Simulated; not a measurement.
# Cl-GeGe-Cl chair monolayer: electron bands

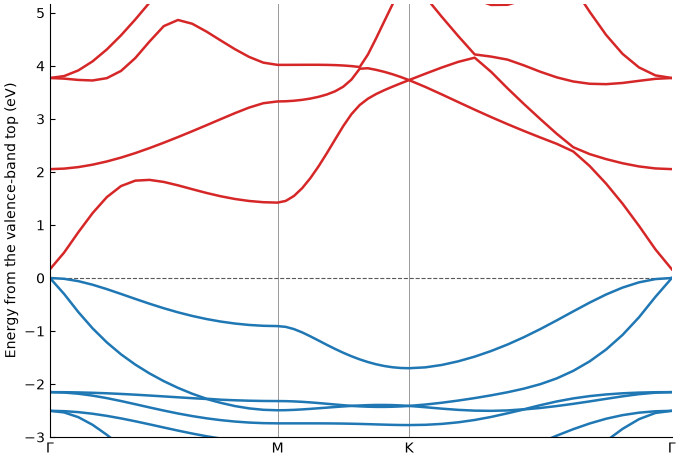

Cl-GeGe-Cl chair monolayer; a = 4.148 Å in the plane. The plot shows bands calculated with the PBE functional (a plane-wave cutoff of 420 eV and 12 × 12 × 1 k-points). Zero is the top of the valence band.

Both band edges lie at Γ on this path. The gap is 0.16 eV and direct on this path, to within 0.01 eV. PBE as a rule gives too small a gap, so the measured one is probably larger. The run leaves out spin–orbit coupling, which splits some of these bands by up to a few tenths of an eV.

| point | highest filled (eV) | lowest empty (eV) | difference (eV) |
| --- | --- | --- | --- |
| Γ | 0.00 | 0.16 | 0.16 |
| M | −0.91 | 1.42 | 2.33 |
| K | −1.70 | 3.73 | 5.43 |

Run time: 18 s on 4 threads of Arm Neoverse V2, shared host (SCF, bands and DOS, PBE-D3(BJ), GeCl, 4 atoms, k-mesh 12×12×1, cutoff 420 eV).
